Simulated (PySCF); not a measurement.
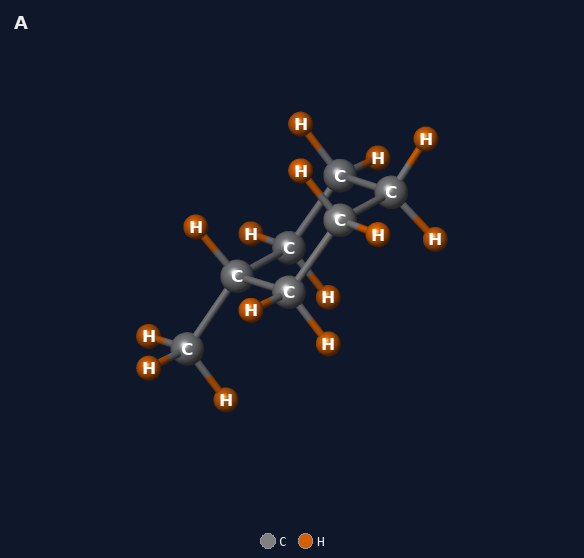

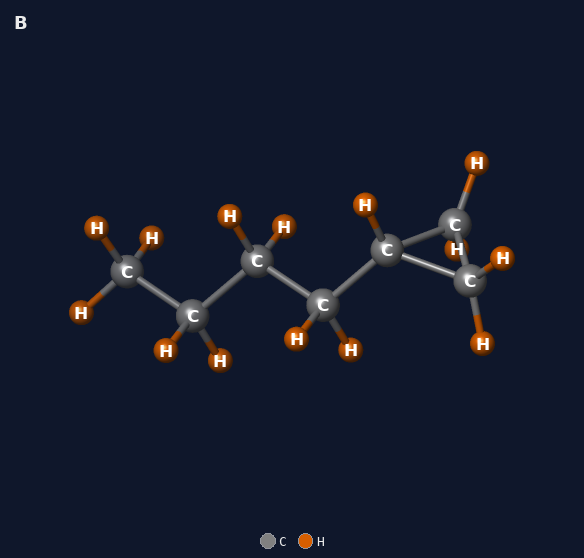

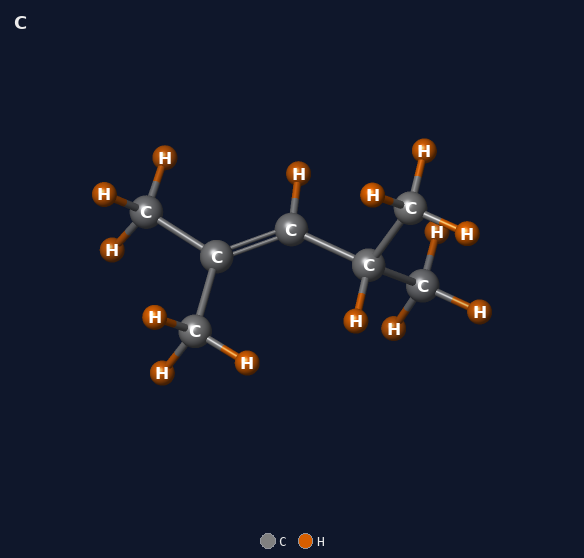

3 stationary structures of one formula. Geometries: PBE0-D3(BJ)/def2-SVP. Electronic energies: PBE0-D3(BJ)/def2-SVP (PySCF 2.14.0), without zero-point energy. No frequency run is at hand to confirm each as a minimum. Each is one conformer, not always the lowest.

### Are they conformers, stereoisomers or constitutional isomers?

They are constitutional isomers of C7H14: A `CC1CCCCC1`, B `CCCCC1CC1`, C `CC(C)=CC(C)C`.

### Rank them by energy, lowest first.

A is lowest; C lies 22.9 kcal/mol above it, B lies 28.8 kcal/mol above it.

Timing: 3 timed runs behind this (PBE0-D3(BJ)/def2-SVP geometry optimisation; inputs of 21 atoms) took 48 to 96 s of wall time each, on one thread (processor not recorded).
